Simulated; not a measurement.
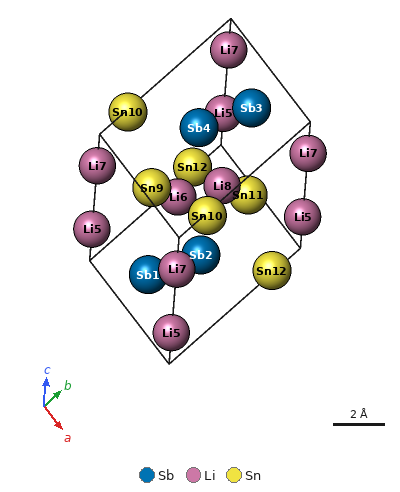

*The structure as given in the input (spheres-only view of the cell of the calculation, seen at an oblique angle; atoms are numbered from 1 in the order of the input).*

Band-structure calculation, with input and output: LiSnSb

The run: band-structure calculation of LiSnSb (Fddd, 12 atoms in the cell). Method and program: DFT with r2SCAN, PAW plane waves, no spin polarisation.

The structure is a generated one, with these elements put on the sites of a known structure type; it need not be a known phase. Figures and captions count atoms from 1; the log counts them from 0 in places.

## Input
```yaml
crystal:
  lattice:
    - [-5.414936, 0.0, 0.0]
    - [2.707468, 0.0, 9.445953]
    - [2.707468, 4.855903, 0.0]
  atoms:
    - { symbol: Sb, position: [0.54823, 0.09646, 0.25] }
    - { symbol: Sb, position: [0.70177, 0.40354, 0.25] }
    - { symbol: Sb, position: [0.45177, 0.90354, 0.75] }
    - { symbol: Sb, position: [0.29823, 0.59646, 0.75] }
    - { symbol: Li, position: [0.99921, 0.99842, 0.25] }
    - { symbol: Li, position: [0.25079, 0.50158, 0.25] }
    - { symbol: Li, position: [0.00079, 0.00158, 0.75] }
    - { symbol: Li, position: [0.74921, 0.49842, 0.75] }
    - { symbol: Sn, position: [0.2952, 0.25, 0.5904] }
    - { symbol: Sn, position: [0.9548, 0.25, 0.9096] }
    - { symbol: Sn, position: [0.7048, 0.75, 0.4096] }
    - { symbol: Sn, position: [0.0452, 0.75, 0.0904] }
  symmetry: { tolerance: 0.0003 }
kpoints:
  mp_grid: { grid: [6, 6, 6], shift: [0, 0, 0] }
  band_path:
    path:
      - [0.0, 0.0, 0.0]
      - [0.0, 0.0, 0.5]
      - [0.0, 0.5, 0.5]
      - [0.0, 0.5, 0.0]
      - [0.0, 0.0, 0.0]
      - [-0.69651541, 0.34825771, 0.34825771]
      - [-0.30348459, 0.65174229, 0.65174229]
      - [0.0, 0.5, 0.5]
      - [0.0, 0.0, 0.5]
      - [-0.3856398, 0.1928199, 0.6928199]
      - [-0.6143602, 0.8071801, 0.3071801]
    npoints: 7
magnetization:
  spin_polarized: false
scf:
  occupations: { method: fermi_dirac }
  lower_state_search: "off"
  max_iter: 200
hamiltonian:
  pseudopotentials: { kind: paw }
  xc: r2scan
basis:
  ecutwfc: 500
  fft_grid_basis: typed
output:
  forces: true
  stress: true
  eigenvalues: true
  bader: true
  populations: true
  elf: true
  write_potential: true
  volumetric_format: npy
  dos:
    e_range: [-12, 8]
    de: 0.05
    projected: { site_lists: { Li: [Li], Sb: [Sb], Sn: [Sn] } }
checkpoint:
  read: saved_state
```

Machine: 1 thread of Intel Xeon (Sapphire Rapids), 64 GiB of memory available, shared host.

Run as:
```bash
dft run input.yaml --threads 1 --pin off --max-ram 2560MiB --backend cpu --events-out ev --progress --plain --runs-dir out
```

## The program's output
```
Engine: dft, x86_64-unknown-linux-gnu
Pseudopotentials: kind: paw
Pseudopotential: Sb, paw, valence charge 15, recommended cutoff 500 eV (meta_gga), Sb.paw
Pseudopotential: Li, paw, valence charge 3, recommended cutoff 500 eV (meta_gga), Li.paw
Pseudopotential: Sn, paw, valence charge 14, recommended cutoff 500 eV (meta_gga), Sn.paw
Functional definition: r2SCAN
  parameter k0 = 0.174
  parameter k1 = 0.065
  parameter a1 = 4.9479
  exchange = r2scan_x(k0 = k0, k1 = k1, a1 = a1)
  correlation = r2scan_c
Crystal: 12 atoms, lattice volume = 248.376 Å³
Basis set: ecut = 500 eV, 6287 PW (Γ), exchange–correlation on 160×288×180 points (64 copies of the dense FFT grid, shifted against one another)
Bands: 77, of which v1, the nominal top of the filled ones, is band 64 counted from 1 (63 counted from 0)
Symmetry: 8 space group operations
Space group: Fddd (ITA 70), of the structure as read, at distance tolerance 1.9e-3 Å
k-points: 46 of 216
Non-local potential: Sb, projectors of the file, l = 0: 2, l = 1: 2, l = 2: 2, l = 3: 2
Non-local potential: Li, projectors of the file, l = 0: 3, l = 1: 2, l = 2: 1
Non-local potential: Sn, projectors of the file, l = 0: 2, l = 1: 2, l = 2: 2, l = 3: 2
PAW form: soft (Blöchl's): semilocal exchange-correlation on the pseudo side does not see the compensation charge
PAW frozen core: Sb, regenerated for the run's functional (the file was generated under x = pbe(κ = 0.804, μ = 0.2195149727645171), c = pbe(β = 0.06672455060314922))
PAW frozen core: Sn, regenerated for the run's functional (the file was generated under x = pbe(κ = 0.804, μ = 0.2195149727645171), c = pbe(β = 0.06672455060314922))
PAW one-centre angular grid: Sb, 590 points (default); XC on 160 Gauss nodes
PAW one-centre angular grid: Li, 302 points (default); XC on 327 of its mesh's 2665 points in the sphere
PAW one-centre angular grid: Sn, 590 points (default); XC on 249 of its mesh's 2787 points in the sphere
Initial density: read from a saved state, or passed on in memory by an earlier SCF of this step, an earlier step, the calling program or the single point that the run made first
Initial wavefunctions: pseudopotential atomic-orbital guess
Functional: x = r2scan, c = r2scan; τ floored in thin density (d = 2e-4 eV/Å³)
iter 1 solved again at ethr=3.45e-6 eV; its pass at ethr=3.10e-3 eV (dr2=4.42e-3 eV) is discarded
SCF iter   1: F=-50972.231664 eV  HF=-50972.232605 eV  |F-HF|=9.42e-4  |Δ(HF+E_count)|=         —  Δρ=8.93e-4  dr2=3.95e-3  dr2_τ=2.10e-4  ethr=3.45e-6  ⟨swp⟩=2.2  Hψ=23141  notcnv=0
preconditioner: auto → Kerker (q_TF=auto, 2.443 Å⁻¹)  [metal: Δε(μ)=0.050 eV  Ē_g=7.730 eV  σ=0.100 eV  W_gap=0.12  n_scr=58 (ndim 8)  ℏωp=14.9 eV  f_vac=0.000  D(μ)=5.38/eV (n_scr^D=30)]
SCF iter   2: F=-50972.232475 eV  HF=-50972.232873 eV  |F-HF|=3.98e-4  |Δ(HF+E_count)|=   2.68e-4  Δρ=6.15e-4  dr2=1.87e-3  dr2_τ=9.20e-6  ethr=3.09e-6  ⟨swp⟩=1.2  Hψ=3734  notcnv=0
SCF iter   3: F=-50972.233083 eV  HF=-50972.233040 eV  |F-HF|=4.39e-5  |Δ(HF+E_count)|=   1.66e-4  Δρ=1.33e-4  dr2=6.84e-5  dr2_τ=1.60e-6  ethr=1.46e-6  ⟨swp⟩=2.0  Hψ=4657  notcnv=0
SCF iter   4: F=-50972.233159 eV  HF=-50972.233153 eV  |F-HF|=6.80e-6  |Δ(HF+E_count)|=   1.13e-4  Δρ=5.39e-5  dr2=8.59e-6  dr2_τ=6.90e-8  ethr=5.34e-8  ⟨swp⟩=2.0  Hψ=4961  notcnv=0
SCF iter   5: F=-50972.233162 eV  HF=-50972.233162 eV  |F-HF|=1.32e-7  |Δ(HF+E_count)|=   9.34e-6  Δρ=1.18e-5  dr2=3.97e-7  dr2_τ=1.25e-8  ethr=6.71e-9  ⟨swp⟩=2.0  Hψ=6364  notcnv=0
SCF iter   6: F=-50972.233162 eV  HF=-50972.233162 eV  |F-HF|=1.51e-8  |Δ(HF+E_count)|=   2.52e-7  Δρ=3.52e-6  dr2=5.41e-8  dr2_τ=1.22e-9  ethr=7.81e-11  ⟨swp⟩=11.7  Hψ=25392  notcnv=0
SCF 1 converged in 6 iterations: F = -50972.233162 eV  dr2 = 5.41e-8
  greatest PAW one-centre occupation: 0.999 electrons in one spin orbital (limit 2), on the Li atom at site 7 (counted from 0), in its partial waves of l = 0
```

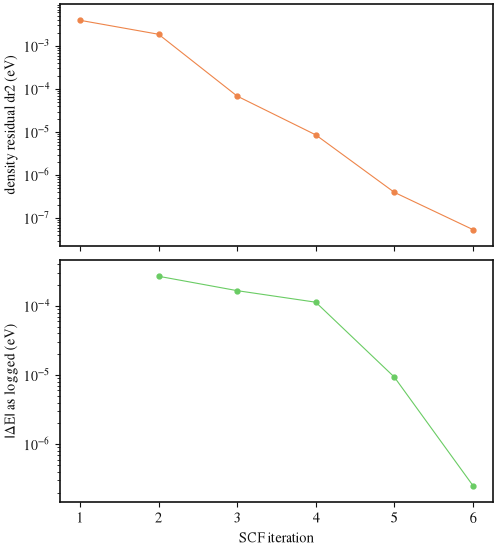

*Convergence of the self-consistent field: density residual dr2 and size of the energy change against the SCF iteration.*

The residual falls at every step.

```
NSCF: frozen V_eff on 71 k-points
SCF converged after 6 iterations
Free energy (F): -50972.233162 eV
Harris-Foulkes:  -50972.233162 eV  (|F-HF|=1.51e-8)
Internal energy: -50972.058504 eV  (E = F + TS)
E sigma→0 (E₀):  -50972.145833 eV
Entropy (-TS):   -0.174658 eV (-14.555 meV/atom)
Fermi energy:    10.597191 eV
--- Per-component energies (eV) ---
  E_band       = -1313.138824
  E_kinetic    = 1668.778669
  E_local      = -9768.201703  (includes V_loc(G=0)·N_el)
  E_nonlocal   = 1186.825400
  E_hartree    = 4988.096890
  E_xc         = -2056.617201
  E_vxc        = -899.319897  (∫ρ·V_xc dr)
  E_paw        = -35126.172961  (= ΣΔE_a)
  E_vpaw       = -3536.553593  (= ΣTr[D̂ρ^β])
  E_aug_tail   = -0.000396  (compensation charges beyond the density's cutoff)
  E_vtau       = 59.134915  (kinetic-family band-sum trace: ∫τ·v_τ [+ j·A + Jᵃ·Aᵃ] dr)
  E_ewald      = -11869.732630
  E_core_change = 4.965427  (= ΣΔE_core)
  E_smearing   = -0.174658  (= −TS)
  E_closure    = 0.000000  (closes the sum)
  Σ components = -50972.233162   (vs F -50972.233162, Δ=0.00e0)
--- Forces (eV/Å), atoms counted from 1 ---
  atom   1  Sb     0.00000000     0.00000000    -0.31112777
  atom   2  Sb     0.00000000     0.00000000     0.31112777
  atom   3  Sb     0.00000000     0.00000000     0.31112777
  atom   4  Sb     0.00000000    -0.00000000    -0.31112777
  atom   5  Li     0.00000000     0.00000000     0.12510616
  atom   6  Li     0.00000000     0.00000000    -0.12510616
  atom   7  Li     0.00000000    -0.00000000    -0.12510616
  atom   8  Li     0.00000000     0.00000000     0.12510616
  atom   9  Sn     0.00000000    -0.11825564     0.00000000
  atom  10  Sn    -0.00000000     0.11825564     0.00000000
  atom  11  Sn     0.00000000     0.11825564     0.00000000
  atom  12  Sn    -0.00000000    -0.11825564    -0.00000000
  max |Σ_I F_I| component: 1.11e-16 eV/Å
--- Stress (GPa, compression-positive) ---
        3.811174      -0.000000       0.000000
       -0.000000       4.342984       0.000000
        0.000000       0.000000       7.443722
  P = ⅓ Tr σ = 5.1993 GPa (51.993 kbar)
--- Band table (eV; the first three rows and the last of 46) ---
  k-point 0: bands = ["-37.2896", "-37.2895", "-37.2712", "-37.2712", "-19.4168", "-19.3997", "-19.3695", "-19.3446", "-19.3219", "-19.3144", "-19.2933", "-19.2883", "-19.2856", "-19.2827", "-19.2820", "-19.2790", "-19.2686", "-19.2666", "-19.2645", "-19.2574", "-19.2569", "-19.2514", "-19.2231", "-19.2216", "-11.6802", "-11.6802", "-11.6665", "-11.6659", "-11.6359", "-11.6356", "-11.6292", "-11.6281", "-11.6246", "-11.6237", "-11.5962", "-11.5956", "-11.5768", "-11.5759", "-11.5603", "-11.5601", "-11.5575", "-11.5562", "-11.5364", "-11.5357", "-1.9745", "-0.6747", "0.1395", "2.8684", "3.1139", "3.4128", "5.3021", "5.6924", "6.2972", "6.6185", "6.7031", "6.7571", "7.5463", "7.6300", "7.7298", "7.9564", "8.1756", "8.3297", "8.3361", "9.4835", "9.6651", "9.8341", "10.1027", "10.8869", "11.0734", "12.3921", "13.0645", "14.0650", "14.0743", "14.1758", "15.5444", "15.8363", "16.2520"]
  k-point 1: bands = ["-37.2883", "-37.2883", "-37.2724", "-37.2724", "-19.4161", "-19.4012", "-19.3667", "-19.3436", "-19.3268", "-19.3177", "-19.2934", "-19.2879", "-19.2875", "-19.2815", "-19.2803", "-19.2743", "-19.2694", "-19.2680", "-19.2627", "-19.2577", "-19.2562", "-19.2513", "-19.2234", "-19.2222", "-11.6894", "-11.6894", "-11.6659", "-11.6657", "-11.6514", "-11.6508", "-11.6354", "-11.6354", "-11.6219", "-11.6214", "-11.5778", "-11.5772", "-11.5749", "-11.5747", "-11.5559", "-11.5548", "-11.5520", "-11.5519", "-11.5369", "-11.5363", "-1.8124", "-0.5422", "0.2825", "2.2748", "2.8343", "3.1794", "4.8240", "4.9877", "6.3152", "6.4157", "6.4727", "6.8953", "6.9716", "7.7093", "8.6459", "8.6606", "8.8798", "9.0725", "9.3284", "9.4519", "9.5889", "9.8671", "10.3419", "11.1545", "11.2802", "11.9006", "13.7100", "14.0542", "14.3275", "14.5491", "15.5408", "15.7910", "16.0299"]
  k-point 2: bands = ["-37.2850", "-37.2849", "-37.2758", "-37.2758", "-19.4138", "-19.4050", "-19.3592", "-19.3402", "-19.3374", "-19.3255", "-19.2934", "-19.2909", "-19.2853", "-19.2793", "-19.2782", "-19.2705", "-19.2679", "-19.2674", "-19.2608", "-19.2600", "-19.2539", "-19.2513", "-19.2240", "-19.2234", "-11.7046", "-11.7046", "-11.6766", "-11.6764", "-11.6628", "-11.6620", "-11.6378", "-11.6378", "-11.6146", "-11.6146", "-11.5847", "-11.5847", "-11.5576", "-11.5571", "-11.5473", "-11.5473", "-11.5374", "-11.5368", "-11.5357", "-11.5357", "-1.3427", "-0.3095", "0.7002", "1.4011", "2.1387", "2.4360", "4.1320", "4.2274", "5.8673", "6.0081", "6.7528", "6.8304", "7.7422", "8.4018", "8.4503", "8.9971", "9.2735", "9.5401", "9.5728", "10.3288", "10.3744", "10.7800", "11.4892", "12.3865", "12.3887", "12.9769", "13.4833", "13.5645", "14.1143", "14.3944", "14.6940", "14.9723", "15.2603"]
  k-point 45: bands = ["-37.2882", "-37.2849", "-37.2758", "-37.2724", "-19.4112", "-19.4071", "-19.3595", "-19.3512", "-19.3280", "-19.3190", "-19.2925", "-19.2910", "-19.2854", "-19.2823", "-19.2764", "-19.2741", "-19.2682", "-19.2665", "-19.2632", "-19.2582", "-19.2541", "-19.2530", "-19.2235", "-19.2231", "-11.7274", "-11.7273", "-11.7016", "-11.7016", "-11.6385", "-11.6381", "-11.6363", "-11.6356", "-11.6175", "-11.6168", "-11.5787", "-11.5786", "-11.5616", "-11.5613", "-11.5603", "-11.5596", "-11.5279", "-11.5278", "-11.5082", "-11.5081", "-0.8967", "-0.5815", "1.1896", "1.6701", "2.0029", "2.3579", "2.7569", "3.3739", "5.7241", "6.2235", "6.5616", "6.8359", "7.8519", "8.4354", "8.4474", "8.8477", "9.1344", "9.8861", "10.3859", "10.6613", "11.0968", "11.6442", "11.7447", "12.2645", "12.6698", "13.2043", "13.7702", "13.8159", "14.1568", "14.3897", "14.9978", "15.2171", "15.8951"]
--- Löwdin populations: 12 sites ---
  site symbol       q [e]
     0     Sb     15.1500
     1     Sb     15.1500
     2     Sb     15.1500
     3     Sb     15.1500
     4     Li      2.3936
     5     Li      2.3936
     6     Li      2.3936
     7     Li      2.3936
     8     Sn     14.2849
     9     Sn     14.2849
    10     Sn     14.2849
    11     Sn     14.2849
  spilling = 0.005359 (of n_electrons = 128.000000)
--- Bader charges: 12 sites ---
  site symbol  charge [e]  shift [e]
     0     Sb     -0.5486     0.0005
     1     Sb     -0.5486     0.0005
     2     Sb     -0.5487     0.0005
     3     Sb     -0.5487     0.0005
     4     Li      0.8440     0.0009
     5     Li      0.8440     0.0009
     6     Li      0.8440     0.0009
     7     Li      0.8440     0.0009
     8     Sn     -0.2954     0.0004
     9     Sn     -0.2953     0.0004
    10     Sn     -0.2954     0.0004
    11     Sn     -0.2954     0.0004
  estimated error of the sums over rays = 5.4e-4 e
```

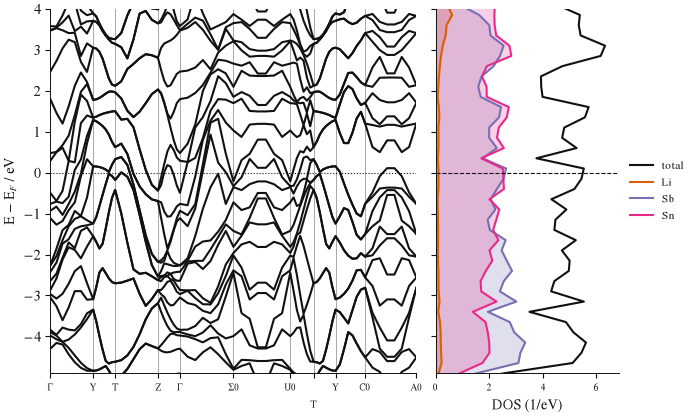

*Band structure along Γ–Y–T–Z–Γ–Σ0–U0–T–Y–C0–A0 and density of states (projected on Löwdin-orthogonalised atomic shells), with energies from the Fermi level.*

Bands cross the Fermi level: a metal at this level of theory.

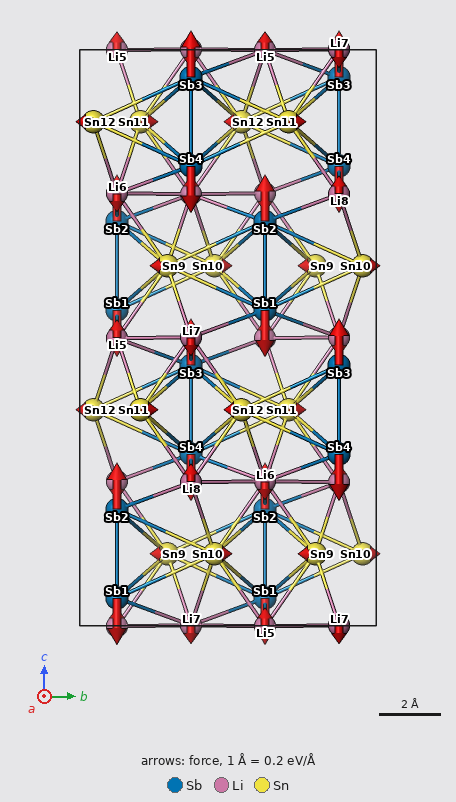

*Forces on the atoms as red arrows (ball-and-stick view of the cell 4 times as large as that of the calculation, set on its symmetry axes, along the a axis; atoms are numbered from 1 in the order of the input).*

The largest act on all 4 Sb atoms (0.31 eV/Å); all 4 Li atoms (0.13 eV/Å); all 4 Sn atoms (0.12 eV/Å). The geometry is not a stationary point of this energy.

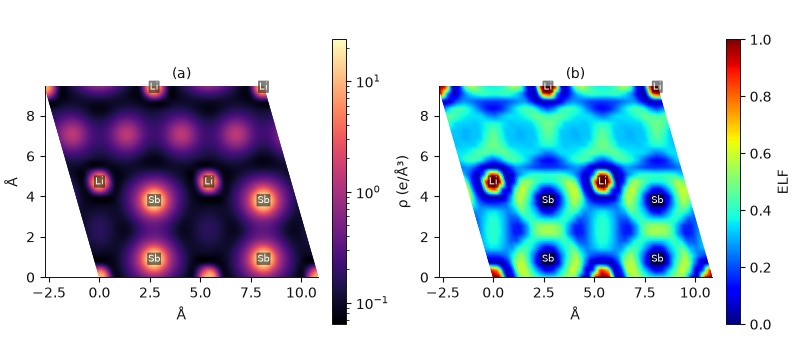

*(a) valence pseudo-density; (b) electron localisation function on the plane of lattice vectors 1 and 2 of the input at fractional height 0.250 along vector 3, 2 × 1 cells, interpolated from points about 0.3 Å apart.*

The plane passes within 0.2 Å of Sb and Li sites. The density in this plane falls to 0.077 e/Å³ at its lowest. The fields are smooth PAW fields, not the true ones close to the nuclei.

## Summary

- outcome: converged
- space group (tolerance 0.01 Å): Fddd (70)
- electrons treated: 128
- free energy: −50972.2332 eV
- Fermi energy: 10.597 eV
- pressure: 5.20 GPa
- electronic character: metal
- largest force (length of the vector): 0.311 eV/Å
- wall time: 3.8 min
- peak memory: 1.8 GiB
